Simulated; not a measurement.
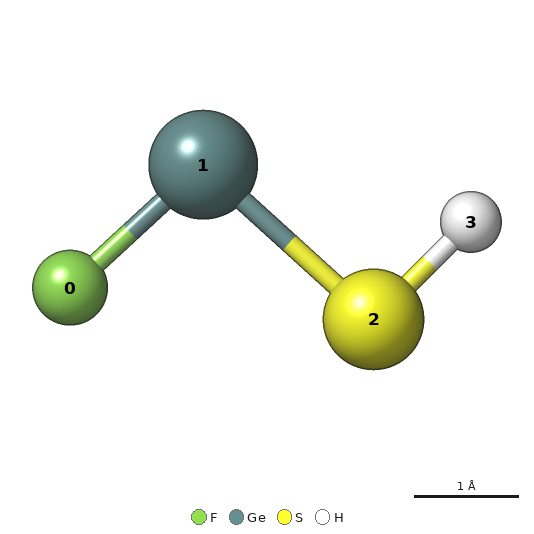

The structure as it stands in the input. Atoms are numbered from 0, in the order of the input.

Input:

```yaml
crystal:
  periodic: [false, false, false]
  atoms:
    - {symbol: F, position_ang: [-1.910853, 0.471427, 0.574614]}
    - {symbol: Ge, position_ang: [-0.304096, -0.064244, 1.041916]}
    - {symbol: S, position_ang: [0.531545, -0.027429, -1.030755]}
    - {symbol: H, position_ang: [1.783780, -0.230277, -0.584197]}
basis:
  gaussian: {orbitals: def2-TZVP}
hamiltonian: {xc: pbe0, dispersion: d4}
relax: {f_tol: 0.005, max_steps: 200, constraints: [{sites: [0, 1, 2, 3]}]}
```

Result:

```
Error: invalid value for `relax.constraints`: every degree of freedom is frozen — there is nothing to relax (a `cell:` block would make this a fixed-fractional-coordinate cell relaxation)
```

The input was rejected before any iteration.

The run behind this (4 atoms in its input) lasted 0.05 s of wall time on 2 threads (processor not recorded). The program was a development build.
